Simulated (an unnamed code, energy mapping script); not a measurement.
# NaNiBr3 in a distorted perovskite structure: J from the energies of magnetic orders (octahedra turned by 18°)

Wanted: the magnetic order of NaNiBr3 in a distorted perovskite structure, its couplings and an estimate of its ordering temperature, by PBEsol+U (5.7 eV).

Main program and level: unnamed code; PBEsol with U = 5.7 eV on Ni d, ortho-atomic projectors; plane waves, U on orthogonalised atomic orbitals unless named otherwise, collinear spin, no spin–orbit coupling.

In doubt: warnings of the run leave room for a lower electronic state (step 2), so energies may not be the lowest and differences between runs may mislead.

## (1) Set-up

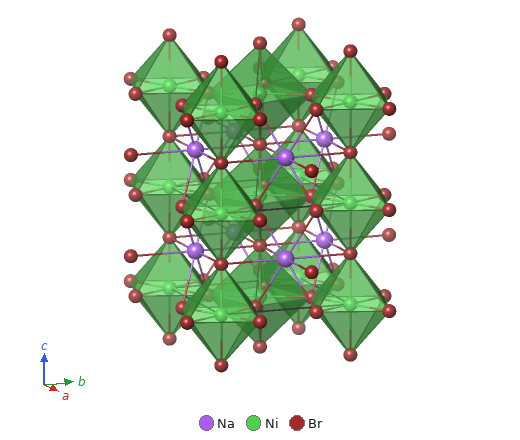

The cell as given, slightly off an axis (sodium purple, nickel green, bromine red). 1×1×2 cells are drawn. Some periodic images of atoms are drawn too.

This cell was built for the study (perovskite prototype, lattice guessed from radii), not taken from an experiment; the compound need not form in this structure.

The parent cell was relaxed beforehand in the unnamed code under PBEsol with U = 5.4 eV on Ni d, ortho-atomic projectors, from parallel moments.

This cell differs from the relaxed one by: octahedra turned by 18°. The bonds from the magnetic cation to the anions keep their length, so the cell shrinks in the plane.

The U corrects the self-interaction that lets semilocal functionals spread d and f electrons too far. Its value here is typed, not computed.

## (2) A run to fix the orbital filling

A corrected shell can settle in several orbital fillings. One parallel run, with an occupation width a fifth wider than the orders use, therefore is to supply the occupation matrices. All orders start from them.

The input, input.yaml:

```yaml
crystal:
  lattice:
    - [4.8243128018, 4.8243128018, 0.0]
    - [-4.8243128018, 4.8243128018, 0.0]
    - [0.0, 0.0, 5.072582669]
  atoms:
    - { symbol: Na, position: [0.0, 0.5, 0.5] }
    - { symbol: Na, position: [0.5, 0.0, 0.5] }
    - { symbol: Ni, position: [0.0, 0.0, 0.0], spin: 2.0 }
    - { symbol: Ni, position: [0.5, 0.5, 0.0], spin: 2.0 }
    - { symbol: Br, position: [0.0, 0.0, 0.5] }
    - { symbol: Br, position: [0.5, 0.5, 0.5] }
    - { symbol: Br, position: [0.331229924, 0.168770076, 0.0] }
    - { symbol: Br, position: [0.668770076, 0.831229924, 0.0] }
    - { symbol: Br, position: [0.168770076, 0.668770076, 0.0] }
    - { symbol: Br, position: [0.831229924, 0.331229924, 0.0] }
magnetization:
  spin_polarized: true
kpoints:
  mp_grid: { grid: [4, 4, 5] }
hamiltonian:
  xc: pbesol
  hubbard:
    sites: [{ species: Ni, l: d, u_eff: 5.7 }]
    projectors: ortho-atomic
scf:
  occupations: { method: fermi_dirac, width: 0.06 }
output:
  eigenvalues: true
```

Run with:

```bash
$ dft run input.yaml --threads 4 --pin off --max-ram 8192MiB --backend cpu --events-out ev --progress --plain --runs-dir out
```

Numbers of over 12 decimals in the logs are rounded to 6 here.

What it wrote:

```text
Engine: dft, aarch64-unknown-linux-gnu
Pseudopotentials: kind: paw
Pseudopotential: Na, paw, valence charge 9, recommended cutoff 420 eV (normal), Na.paw
Pseudopotential: Ni, paw, valence charge 18, recommended cutoff 420 eV (normal), Ni.paw
Pseudopotential: Br, paw, valence charge 7, recommended cutoff 420 eV (normal), Br.paw
Functional definition: PBEsol
  exchange = pbesol_x
  correlation = pbesol_c
Crystal: 10 atoms, lattice volume = 236.119 Å³
Basis set: ecut = 420 eV, 4629 PW (Γ)
Bands: 60, of which v1, the nominal top of the filled ones, is band 48 counted from 1 (47 counted from 0)
Symmetry: 16 space group operations
Space group: P4/mbm (ITA 127), of the structure as read, at distance tolerance 6.2e-5 Å
Magnetic group: BNS 127.387 (UNI 1047), of the structure as read, at distance tolerance 6.2e-5 Å
k-points: 18 of 80
Non-local potential: Na, projectors of the file, l = 0: 3, l = 1: 2, l = 2: 1
Non-local potential: Ni, projectors of the file, l = 0: 3, l = 1: 2, l = 2: 3, l = 3: 1
Non-local potential: Br, projectors of the file, l = 0: 2, l = 1: 2, l = 2: 2
PAW form: soft (Blöchl's): semilocal exchange-correlation on the pseudo side does not see the compensation charge
PAW frozen core: Na, regenerated for the run's functional, and the local potential with it (the file was generated under x = pbe(κ = 0.804, μ = 0.219515), c = pbe(β = 0.066725))
PAW frozen core: Ni, regenerated for the run's functional, and the local potential with it (the file was generated under x = pbe(κ = 0.804, μ = 0.219515), c = pbe(β = 0.066725))
PAW frozen core: Br, regenerated for the run's functional, and the local potential with it (the file was generated under x = pbe(κ = 0.804, μ = 0.219515), c = pbe(β = 0.066725))
PAW one-centre angular grid: Na, 110 points (default); XC on 64 Gauss nodes
PAW one-centre angular grid: Ni, 590 points (default); XC on 64 Gauss nodes
PAW one-centre angular grid: Br, 110 points (default); XC on 64 Gauss nodes
Initial density: superposition of atomic densities (chi_scale 0.1, normalization cell, long waves kept (reshape's long-wave potential 0.00 eV rms))
Starting moments: Σ|m| = 4 μB on 2 of 10 sites
Initial wavefunctions: pseudopotential atomic-orbital guess
Functional: x = pbesol(κ = 0.804, μ = 0.123457), c = pbesol(β = 0.046)
SCF iter   1: F=—  HF=-31001.745793 eV  |F-HF|=—  |Δ(HF+E_count)|=         —  Δρ=1.94e-1 (↑4.23e-2 ↓1.94e-1)  dr2=1.11e2  dr2_m=1.39e1  M=0.514 μB ∫|m|=0.567 μB  β_m=0.30  ethr=3.10e-3  ⟨swp⟩=9.1  Hψ=9723  notcnv=0  defer=8
preconditioner: auto → Kerker (q_TF=auto, 2.348 Å⁻¹)  [metal: Δε(μ)=0.027 eV  Ē_g=11.249 eV  σ=0.060 eV  W_gap=0.11  n_scr=46 (ndim 8)  ℏωp=19.3 eV  f_vac=0.003  D(μ)=9.77/eV (n_scr^D=76)]
[...]
spin=Collinear: Resta preconditioning applied to the charge; magnetization (m = ρ↑ − ρ↓) channel mixes plain (no charge-response kernel on spin).
[...]
SCF 2 converged in 4 iterations: F = -30984.646221 eV  dr2 = 5.21e-9
an SCF along what the orbitals of the run's state read of its open shells (or to have them read: on a GPU, or by another smearing), with 12 of the crystal's symmetry operations given up (33 k-points in place of 18), reached no lower state that the run goes on to. This is no proof of a minimum
WARN: an SCF from antiferromagnetic starting moments (0.00, 0.00, -2.00, 2.00, 0.00, 0.00, 0.00, 0.00, 0.00, 0.00 Bohr magnetons, atom by atom) was not made, by what the run has read of turns of its moments that order reads lower: the deck asks for what bars it, or types moments that do (magnetization.spin_polarized, in the input reference, names some of the keys), or the run goes by scf.lower_state_search: light, the default, which as a rule tries one only behind a close that has lost an order of both signs, or on which an open d or half-filled 4f shell of a PAW file has lost a moment that was set nearer to Hund's than to what is left; [rest of the remark cut]
SCF converged after 24 iterations
Magnetization: 3.9999 μB (49.9999 up, 46.0001 down)
Absolute magnetization: 4.0288 μB (∫|ρ↑−ρ↓|, with the PAW one-centre terms)
Spin contamination: 0.0065 ħ² per cell (⟨S²⟩ above its minimum at these occupations)
Per-site moments (μB) at R_I (Å): [(-0.000338071, 1.243293), (-0.000338071, 1.243293), (1.622989, 1.046220), (1.622989, 1.046220), (0.066567, 1.046220), (0.066567, 1.046220), (0.099366, 1.046220), (0.099366, 1.046220), (0.099366, 1.046220), (0.099366, 1.046220)]
Free energy (F): -30984.646221 eV
Harris-Foulkes:  -30984.646221 eV  (|F-HF|=7.13e-10)
Internal energy: -30984.646147 eV  (E = F + TS)
E sigma→0 (E₀):  -30984.646184 eV
Entropy (-TS):   -0.000074 eV (-0.007 meV/atom)
Fermi energy:    5.003489 eV
--- Per-component energies (eV) ---
  E_band       = -1549.172626
  E_kinetic    = 1598.127655
  E_local      = -14960.013259  (includes V_loc(G=0)·N_el)
  E_nonlocal   = 1941.424744
  E_hartree    = 6026.387359
  E_xc         = -1811.714829
  E_vxc        = -936.697665  (∫ρ·V_xc dr)
  E_hubbard    = 2.111926  (on-site DFT+U / exact-exchange correction)
  E_vhub       = -43.719334  (the Hubbard potential's part of the band-sum identity)
  E_paw        = -16918.890461  (= ΣΔE_a)
  E_vpaw       = -1201.094204  (= ΣTr[D̂ρ^β])
  E_aug_tail   = 0.001014  (compensation charges beyond the density's cutoff)
  E_ewald      = -6863.137881
  E_core_change = 1.057587  (= ΣΔE_core)
  E_smearing   = -0.000074  (= −TS)
  E_closure    = 0.000000  (closes the sum)
  Σ components = -30984.646221   (vs F -30984.646221, Δ=0.00e0)
--- Band table (eV; the first three rows and the last of 36) ---
  k-point 0 ↑: bands = [... 44 lower, 3.4984, 3.4984, 3.5169, 4.2437, 4.2437, 4.3978, 7.2254, 8.2865, ... 8 higher]
  k-point 1 ↑: bands = [... 44 lower, 3.4016, 3.6269, 3.6269, 4.2451, 4.2451, 4.4065, 7.8569, 8.9326, ... 8 higher]
  k-point 2 ↑: bands = [... 44 lower, 4.1075, 4.1075, 4.3161, 4.3161, 4.3473, 4.4208, 9.1643, 9.3594, ... 8 higher]
  k-point 17 ↓: bands = [... 44 lower, 4.0943, 4.0943, 5.9211, 5.9211, 7.0281, 7.0281, 10.4101, 10.4101, ... 8 higher]
Occupation matrices written to <dir>
```

The job ended after 65 s (4 threads of Arm Neoverse V2, shared host; peak memory 2.3 GiB).

Numbers from this step:

```
final state                       : ferromagnetic
electrons in the corrected shells : 8.411, 8.411 e
largest moment                    : 1.623 μB
```

## (3) Order 1: parallel, cell A of 10 atoms

The parallel order is the zero of energy for this cell and mesh.

This run holds the same structure in another cell (a 6.823 → 5.073 Å, c 5.073 → 6.823 Å).

The input, input.yaml:

```yaml
crystal:
  lattice:
    - [0.0, 0.0, 5.072582669]
    - [4.8243128018, 4.8243128018, 0.0]
    - [-4.8243128018, 4.8243128018, 0.0]
  atoms:
    - { symbol: Na, position: [0.5, 0.0, 0.5] }
    - { symbol: Na, position: [0.5, 0.5, 0.0] }
    - { symbol: Ni, position: [0.0, 0.0, 0.0], spin: 2.0 }
    - { symbol: Ni, position: [0.0, 0.5, 0.5], spin: 2.0 }
    - { symbol: Br, position: [0.5, 0.0, 0.0] }
    - { symbol: Br, position: [0.5, 0.5, 0.5] }
    - { symbol: Br, position: [0.0, 0.331229924, 0.168770076] }
    - { symbol: Br, position: [0.0, 0.668770076, 0.831229924] }
    - { symbol: Br, position: [0.0, 0.168770076, 0.668770076] }
    - { symbol: Br, position: [0.0, 0.831229924, 0.331229924] }
magnetization:
  spin_polarized: true
kpoints:
  mp_grid: { grid: [5, 4, 4] }
hamiltonian:
  xc: pbesol
  hubbard:
    sites:
      - { species: Ni, l: d, u_eff: 5.7 }
      - { site: 2, l: d, u_eff: 5.7, starting_ns: [{ spin: up, occupation_matrix: ni3_major }, { spin: down, occupation_matrix: ni3_minor }] }
      - { site: 3, l: d, u_eff: 5.7, starting_ns: [{ spin: up, occupation_matrix: ni4_major }, { spin: down, occupation_matrix: ni4_minor }] }
    projectors: ortho-atomic
    occupation_matrices:
      ni3_major:
        matrix:
          - [0.996, 0.0, 0.0, 0.0, 0.0]
          - [0.0, 0.998, 0.0, 0.0, 0.0]
          - [0.0, 0.0, 0.998, 0.0, 0.0]
          - [0.0, 0.0, 0.0, 0.998, 0.001]
          - [0.0, 0.0, 0.0, 0.001, 0.996]
      ni3_minor:
        matrix:
          - [0.193, 0.0, 0.0, 0.0, 0.0]
          - [0.0, 0.996, 0.0, 0.0, 0.0]
          - [0.0, 0.0, 0.996, 0.0, 0.0]
          - [0.0, 0.0, 0.0, 0.4, 0.302]
          - [0.0, 0.0, 0.0, 0.302, 0.84]
      ni4_major:
        matrix:
          - [0.996, 0.0, 0.0, 0.0, 0.0]
          - [0.0, 0.998, 0.0, 0.0, 0.0]
          - [0.0, 0.0, 0.998, 0.0, 0.0]
          - [0.0, 0.0, 0.0, 0.998, -0.001]
          - [0.0, 0.0, 0.0, -0.001, 0.996]
      ni4_minor:
        matrix:
          - [0.193, 0.0, 0.0, 0.0, 0.0]
          - [0.0, 0.996, 0.0, 0.0, 0.0]
          - [0.0, 0.0, 0.996, 0.0, 0.0]
          - [0.0, 0.0, 0.0, 0.4, -0.302]
          - [0.0, 0.0, 0.0, -0.302, 0.84]
scf:
  occupations: { method: fermi_dirac, width: 0.05 }
output:
  eigenvalues: true
```

What it wrote:

```text
[...]
Crystal: 10 atoms, lattice volume = 236.119 Å³
Basis set: ecut = 420 eV, 4629 PW (Γ)
Bands: 60, of which v1, the nominal top of the filled ones, is band 48 counted from 1 (47 counted from 0)
[... 1 set-up line left out ...]
[...]
k-points: 18 of 80
[...]
Starting moments: Σ|m| = 4 μB on 2 of 10 sites
[...]
SCF iter   1: F=—  HF=-30999.516039 eV  |F-HF|=—  |Δ(HF+E_count)|=         —  Δρ=1.89e-1 (↑4.20e-2 ↓1.89e-1)  dr2=1.06e2  dr2_m=1.29e1  M=0.771 μB ∫|m|=0.822 μB  β_m=0.30  ethr=3.10e-3  ⟨swp⟩=9.0  Hψ=9756  notcnv=0  defer=10
[...]
SCF iter  13: F=-30984.646214 eV  HF=-30984.646214 eV  |F-HF|=3.34e-8  |Δ(HF+E_count)|=   1.20e-7  Δρ=2.91e-6 (↑7.83e-7 ↓2.91e-6)  dr2=1.12e-8  dr2_m=4.05e-9  M=4.000 μB ∫|m|=4.037 μB  ethr=1.04e-10  ⟨swp⟩=11.6  Hψ=7413  notcnv=0
SCF 1 converged in 13 iterations: F = -30984.646214 eV  dr2 = 1.12e-8
[...]
SCF converged after 13 iterations
Magnetization: 4.0000 μB (50.0000 up, 46.0000 down)
Absolute magnetization: 4.0289 μB (∫|ρ↑−ρ↓|, with the PAW one-centre terms)
[...]
Per-site moments (μB) at R_I (Å): [(-0.000337983, 1.243293), (-0.000337983, 1.243293), (1.623005, 1.046220), (1.623005, 1.046220), (0.066573, 1.046220), (0.066573, 1.046220), (0.099373, 1.046220), (0.099373, 1.046220), (0.099373, 1.046220), (0.099373, 1.046220)]
Free energy (F): -30984.646214 eV
[...]
Internal energy: -30984.646203 eV  (E = F + TS)
E sigma→0 (E₀):  -30984.646209 eV
Entropy (-TS):   -0.000011 eV (-0.001 meV/atom)
Fermi energy:    5.000467 eV
[...]
--- Specified on-site occupations, and those of the state reported ---
  electrons in the specified blocks: 16.8220 specified, 16.8221 found
  site 2 (l=d) ↓: largest change of an orbital's occupation 0.0006; electrons 3.4250 specified, 3.4252 found; spectral distance 0.0005
[...]
site 2 (l=d) ↑: largest change of an orbital's occupation 0.0005; electrons 4.9860 specified, 4.9859 found; spectral distance 0.0007
[...]
--- Band table (eV; the first three rows and the last of 36) ---
  k-point 0 ↑: bands = [... 44 lower, 3.4984, 3.4984, 3.5169, 4.2438, 4.2438, 4.3978, 7.2253, 8.2865, ... 8 higher]
  k-point 1 ↑: bands = [... 44 lower, 3.4224, 3.4856, 3.4927, 3.6975, 4.1792, 4.2266, 7.7023, 8.7242, ... 8 higher]
  k-point 2 ↑: bands = [... 44 lower, 3.3959, 3.3959, 3.6816, 3.6816, 3.9460, 3.9460, 8.5496, 8.5496, ... 8 higher]
  k-point 17 ↓: bands = [... 44 lower, 4.0943, 4.0943, 5.9211, 5.9211, 7.0280, 7.0280, 10.4101, 10.4101, ... 8 higher]
Occupation matrices written to <dir>
```

It took 11 s on 4 threads; peak memory 0.91 GiB; 40 s of CPU time.

Spin moment in the sphere by atom:

```tsv
atom	spin moment in the sphere (μB)
Na1	0.00
Na2	0.00
Ni3	1.62
Ni4	1.62
Br5	0.07
Br6	0.07
Br7	0.10
Br8	0.10
Br9	0.10
Br10	0.10
```

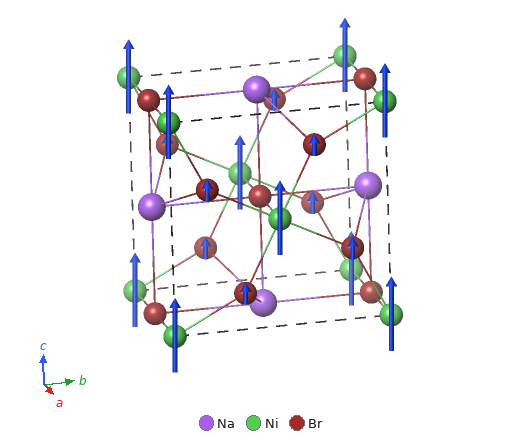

Spin moment in the sphere as arrows, the longest 1.62 μB. Up and down stand for the sign. Arrows give size and sign along the axis of quantisation, drawn up and down the page. Each arrow also spans its atom, so small moments look longer than they are. Some periodic images of atoms are drawn too.

The run ends ferromagnetic.

## (4) Compensated +− start in cell A (10 atoms)

This order reverses 4 of the 4 neighbours at 4.82 Å, counted for an average magnetic atom.

input.yaml, as its differences from that of step 3:

```diff
@@ -9,3 +9,3 @@
     - { symbol: Ni, position: [0.0, 0.0, 0.0], spin: 2.0 }
-    - { symbol: Ni, position: [0.0, 0.5, 0.5], spin: 2.0 }
+    - { symbol: Ni, position: [0.0, 0.5, 0.5], spin: -2.0 }
     - { symbol: Br, position: [0.5, 0.0, 0.0] }
@@ -26,3 +26,3 @@
       - { site: 2, l: d, u_eff: 5.7, starting_ns: [{ spin: up, occupation_matrix: ni3_major }, { spin: down, occupation_matrix: ni3_minor }] }
-      - { site: 3, l: d, u_eff: 5.7, starting_ns: [{ spin: up, occupation_matrix: ni4_major }, { spin: down, occupation_matrix: ni4_minor }] }
+      - { site: 3, l: d, u_eff: 5.7, starting_ns: [{ spin: up, occupation_matrix: ni4_minor }, { spin: down, occupation_matrix: ni4_major }] }
     projectors: ortho-atomic
```

What it wrote:

```text
[...]
Crystal: 10 atoms, lattice volume = 236.119 Å³
Basis set: ecut = 420 eV, 4629 PW (Γ)
Bands: 60, of which v1, the nominal top of the filled ones, is band 48 counted from 1 (47 counted from 0)
Symmetry: 8 space group operations
[...]
k-points: 18 of 80
[...]
Starting moments: Σ|m| = 4 μB on 2 of 10 sites
Starting magnetic order: altermagnet, g-wave, planar spin-momentum locking; spin-degenerate planes through Γ normal to [0 0 1], [0 1 -1], [0 1 0], [0 1 1] of the run's lattice
[...]
SCF iter   1: F=—  HF=-30999.489360 eV  |F-HF|=—  |Δ(HF+E_count)|=         —  Δρ=1.37e-1 (↑1.37e-1 ↓1.37e-1)  dr2=1.06e2  dr2_m=1.31e1  M=-0.000 μB ∫|m|=0.594 μB  β_m=0.30  ethr=3.10e-3  ⟨swp⟩=7.7  Hψ=9343  notcnv=0  defer=33
[...]
SCF iter  16: F=-30984.804858 eV  HF=-30984.804858 eV  |F-HF|=8.51e-9  |Δ(HF+E_count)|=   9.96e-8  Δρ=1.97e-6 (↑1.70e-6 ↓1.97e-6)  dr2=2.76e-8  dr2_m=1.55e-9  M=-0.000 μB ∫|m|=3.631 μB  ethr=1.04e-10  ⟨swp⟩=11.5  Hψ=10033  notcnv=0
SCF 1 converged in 16 iterations: F = -30984.804858 eV  dr2 = 2.76e-8
[...]
SCF converged after 16 iterations
Magnetization: -0.0000 μB (48.0000 up, 48.0000 down)
Absolute magnetization: 3.6228 μB (∫|ρ↑−ρ↓|, with the PAW one-centre terms)
[...]
Per-site moments (μB) at R_I (Å): [(8.197709819477518e-9, 1.243293), (8.19770932550569e-9, 1.243293), (1.551550, 1.046220), (-1.551551, 1.046220), (0.047632, 1.046220), (-0.047632, 1.046220), (1.1189072973852493e-7, 1.046220), (1.1189072964939727e-7, 1.046220), (1.1189072972050166e-7, 1.046220), (1.1189072972369071e-7, 1.046220)]
Free energy (F): -30984.804858 eV
[...]
Internal energy: -30984.804857 eV  (E = F + TS)
E sigma→0 (E₀):  -30984.804857 eV
Entropy (-TS):   -0.000001 eV (-0.000 meV/atom)
Fermi energy:    5.081444 eV
[...]
--- Specified on-site occupations, and those of the state reported ---
  electrons in the specified blocks: 16.8220 specified, 16.9059 found
[...]
--- Band table (eV; the first three rows and the last of 36) ---
  k-point 0 ↑: bands = [... 44 lower, 3.5256, 3.5574, 4.2831, 4.2831, 5.7800, 6.2830, 7.4304, 8.2891, ... 8 higher]
  k-point 1 ↑: bands = [... 44 lower, 3.5304, 3.5842, 3.8146, 4.2234, 5.7848, 6.1338, 7.9083, 8.7236, ... 8 higher]
  k-point 2 ↑: bands = [... 44 lower, 3.4511, 3.7315, 3.9742, 4.0002, 5.7860, 5.9558, 8.6246, 8.8878, ... 8 higher]
  k-point 17 ↓: bands = [... 44 lower, 3.9959, 4.0532, 4.0532, 4.3294, 6.1609, 6.9522, 10.2085, 10.3755, ... 8 higher]
Occupation matrices written to <dir>
```

The job ended after 13 s (4 threads; peak memory 0.92 GiB).

Spin moment in the sphere by atom:

```tsv
atom	spin moment in the sphere (μB)
Na1	0.00
Na2	0.00
Ni3	1.55
Ni4	-1.55
Br5	0.05
Br6	-0.05
Br7	0.00
Br8	0.00
Br9	0.00
Br10	0.00
```

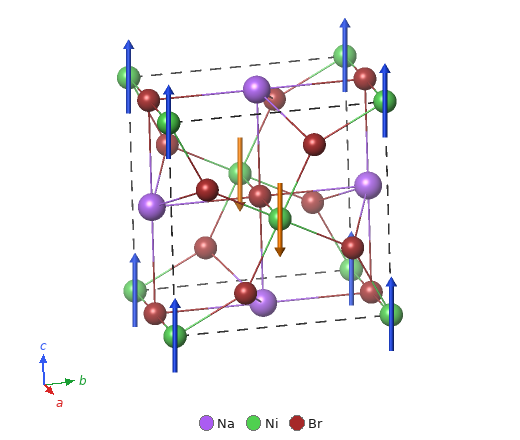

Spin moment in the sphere as arrows, the longest 1.55 μB. Up and down stand for the sign. Arrows give size and sign along the axis of quantisation, drawn up and down the page. The two directions have two colours. Some periodic images of atoms are drawn too.

The run ends antiferromagnetic, 79.32 meV a magnetic atom below the parallel order of its cell.

## (5) Mapping onto a Heisenberg model

Each energy difference is a sum of couplings weighted by the pairs that the order reverses. A few near shells are fitted to the differences by least squares. Energies are those extrapolated to zero occupation width, not the free energies F.

Energies from the parallel order of the same cell:

```tsv
order	atoms	energy (meV a magnetic atom)	moments (μB)	moments kept as typed	opposed neighbours at 4.82 Å
parallel	10	0.00	1.62	yes	0
compensated +−	10	-79.32	1.55	yes	4
```

The Heisenberg fit (each pair counts twice, positive J is ferromagnetic):

```tsv
pair	distance (Å)	neighbours	J (meV)
Ni–Ni	4.82	4	-9.92
```

Limits of this fit: the pairs at 5.07 Å are left out of the fit, though near enough to matter; one energy difference fixes this value, which holds the part of every shell that the order reverses.

## (6) Comparison

The first set of orders, under PBEsol+U (5.7 eV), octahedra turned by 0°, took 97 s of CPU time summed over its finished orders (seed run apart), these 89 s.

```tsv
quantity	this set	first set
J at 4.82 Å (5.07 Å in the first set), meV	-9.92	-19.6
```

The coupling that led in the first set goes from -19.6 to -9.92 meV.

## (7) Outcome

| Property | Result |
| --- | --- |
| lowest order tried | compensated +− |
| largest fitted value, Ni–Ni at 4.82 Å | -9.92 meV |

What this shows: Of the orders tried, NaNiBr3 in a distorted perovskite structure (octahedra turned by 18°) prefers the order “compensated +−” under PBEsol+U (5.7 eV), with 4 of 4 neighbours at 4.82 Å opposed. How the layers stack magnetically is not fixed by these couplings. Orders that were not tried, spirals among them, may lie lower. The one fitted coupling is the Ni–Ni pair at 4.82 Å, antiferromagnetic at -9.9 meV, across a ligand at about 144°. It also takes up the part of reversed shells that are not fitted, so neither its size nor its rank as a single path is established. The orders also reverse pairs at 7.00 Å, which are not fitted, so the fitted values hold their part too. No fitted order reverses the pairs at 6.82, 8.50 and 9.65 Å, so their coupling is unknown and is set to zero in the model. 1 energy difference fixes 1 coupling with none to spare, so the fit tests nothing. In the fitted orders moments change by up to 4.4 % against the parallel run of the same cell, so their size stays put. The pairs at 5.07 Å are nearer than the strongest fitted shell or at most 15 % farther, and these orders do not fix their coupling, so no ordering temperature is given. The cell was built from a prototype and relaxed before the change was imposed without further relaxation; a distortion that needs a larger cell, or another structure that the compound may prefer, is not captured.

[Logs and program files are shortened in this print: banners, set-up blocks, solver, clock and traceback lines can be left out without a mark of their own.]

[Logs are printed without paths, hosts, clocks, repeated set-up lines and the standing remarks that a program may print on its own settings, such as how far it seeks lower states.]

[Hosts, paths, dates, database ids (printed as entryN), source tags and the programs' standing remarks are cut or masked in the printed files.]

[Where a cell is said to come from a database of computed structures, the database is the Materials Project.]
